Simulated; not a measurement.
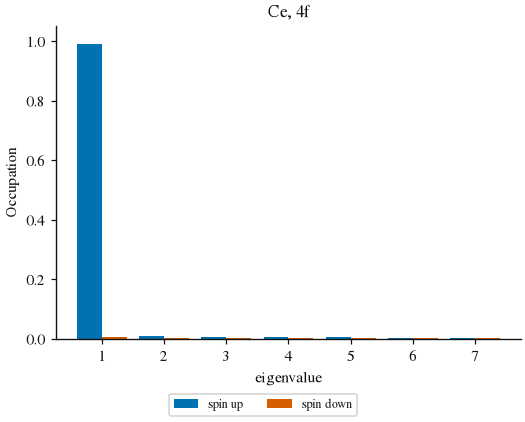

Eigenvalues of the local occupation matrix of the f shell (Löwdin-orthogonalised atomic projectors).

The material is Ce3Sn, space group Pm-3m (No. 221), 4 atoms in the cell, antiAuCu3 type.

Level of theory: DFT PBE+U, scalar-relativistic, plane waves, PAW, Ueff = 5 eV on Ce f, spin-polarised, 6×6×6 k mesh, 420 eV cutoff, Gaussian smearing of 0.05 eV.

### What configuration do these occupations show?

Counting eigenvalues over 0.6 as filled, Ce has 1 filled f state (f¹), 1 up and 0 down; the eigenvalues sum to 1.0.

The run may have settled in a state above the lowest, so this need not be the ground state.

The PBE+U single point behind this (4 atoms in its input) took 11 s of wall time on 2 threads of Intel Xeon at 2.7 GHz, with a peak memory of 0.65 GiB. The host was shared, and the program was a development build.
